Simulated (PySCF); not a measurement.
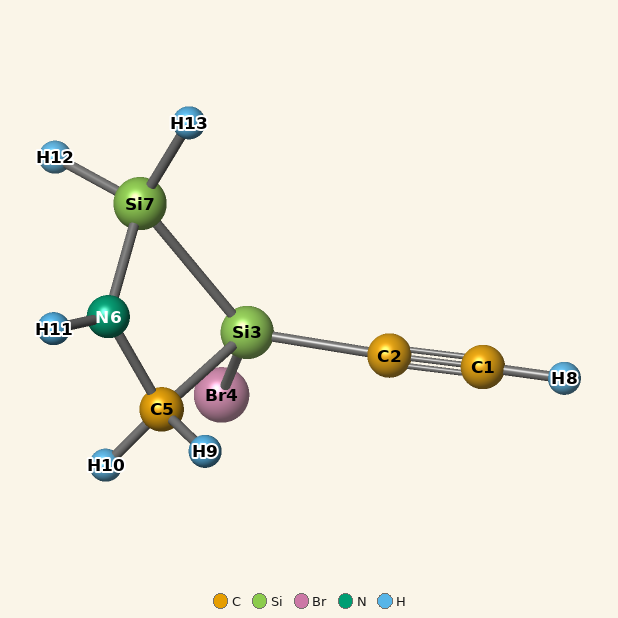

The computed structure is the end point of a GFN2-xTB optimisation. No frequency run is at hand to confirm it as a minimum. Properties computed with B3LYP/pcJ-1 (pcSseg-1 on Br) indirect spin-spin coupling, non-relativistic, gas phase (PySCF 2.14.0). Isotopes: 13C, 1H, 15N, 29Si.

Give the spin–spin coupling constants of these pairs, with the number of bonds between them: C5/N6, N6/H11, N6/Si7, Si7/H13, Si3/H13, Si3/H10, Si3/H12, C2/N6, Si3/H8, Si7/H9, Si7/H10.

```
    pair  bonds apart  J (Hz)
  C5, N6            1    −7.3
 N6, H11            1   −87.2
 N6, Si7            1    16.8
Si7, H13            1  −230.3
Si3, H13            2   −12.0
Si3, H10            2     4.2
Si3, H12            2   −13.7
  C2, N6            3    −2.6
 Si3, H8            3    −4.8
 Si7, H9            3    −8.8
Si7, H10            3    −2.4
```

The geometry is semi-empirical. Around Br, Si such bond lengths and angles can be off by a tenth of an ångström or more and by several degrees, and values that hang on the shape move with them.

Run time: the PySCF run behind this (13 atoms in its input) took 3.3 min of wall time on one thread of Arm Neoverse N1, with a peak memory of 1.1 GiB. The host was shared with other jobs.
